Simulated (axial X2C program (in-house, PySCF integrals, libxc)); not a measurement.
Run report: RhGa, relativistic diatomic calculation

- system: RhGa, single determinant with M_S = 0 and |Λ| = 0 (not the lowest found).
- method: PBE0, spin-free X2C-1e, Rh dyall-cv3z, Ga dyall-cv3z (cores contracted) (axial X2C program (in-house, PySCF integrals, libxc))

**Input**
```
{"zs": [45, 31], "q": 0, "bas": ["dyall-cv3z", "dyall-cv3z"], "levels": ["PBE0", "HF", "LDA"], "cc": true, "r0": 2.49, "thr": -1.0, "nmax": 90, "npts": 10, "nst": 2, "ntry": 6}
```

The line is the task of a batch: nuclear charges, charge, bases, the levels to run, a first guess of the distance and further settings. This report covers PBE0 without spin-orbit coupling. The log is that of the reference distance 2.292 Å, started from orbitals converged before.

The run was one of a batch that the task file lists, launched with:
```bash
python <driver script> task.json out
```

**Log**
```
spin-free X2C-1e  PBE0
basis functions 258  fitting functions 1296  grid points 5801
iter        total energy     max residual
   1      -6727.058107692     5.49e-05
   2      -6727.058107725     2.25e-05
   3      -6727.058107741     2.19e-05
   4      -6727.058107744     1.14e-05
converged
one-electron -9953.44088309  Coulomb 3119.95197837  exact exchange -52.98965132  xc functional -162.65730442  nuclear repulsion 322.07775272
```

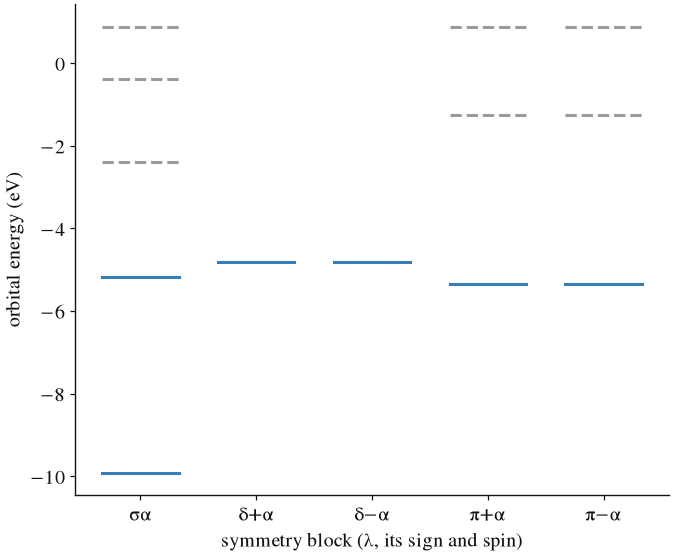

**Figure 1.** Orbital energies near the frontier at 2.29 Å, filled (solid) and empty (dashed); a label such as π−α means λ = −1 and α spin, and the β levels equal the α ones. The highest filled orbital (δ+α; 99 % Rh d) lies at −4.82 eV, the lowest empty one (σα; 45 % Rh s, 39 % Ga p) at −2.40 eV.

**Outcome**

- outcome: not converged in a step after the SCF shown
- hardware: 1 thread of INTEL XEON PLATINUM @ 2.30GHz (Emerald Rapids), 24 GiB of memory available, shared host
- wall time: 5.8 s
- peak memory: 0.86 GiB

**What went wrong**

The SCF whose log is shown converged, but a later step did not. The run therefore gave no full result.
